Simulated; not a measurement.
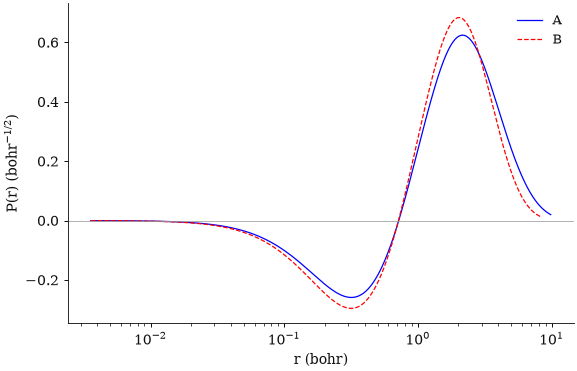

Two charge states of silicon were computed: Si in [Ne] 3s2 3p2 (both spins equally filled); Si⁺ in [Ne] 3s2 3p1 (high spin). Computed with the in-house radial solver: non-relativistic Kohn-Sham, PBE, spin-polarised, spherical densities, point nucleus.

The plot shows P(r) = r R(r) of the 3p up orbital in both runs.

### Assign A and B.

A is Si in [Ne] 3s2 3p2 (both spins equally filled) (⟨r⟩ = 2.79 bohr, eigenvalue −4.09 eV); B is Si⁺ in [Ne] 3s2 3p1 (high spin) (⟨r⟩ = 2.44 bohr, eigenvalue −12.1 eV). Fewer electrons screen less, so the orbital shrinks.

Timing: two timed runs behind this took 0.09 s of wall time each, on one thread of AMD EPYC 7R43. The hosts were shared with other jobs.
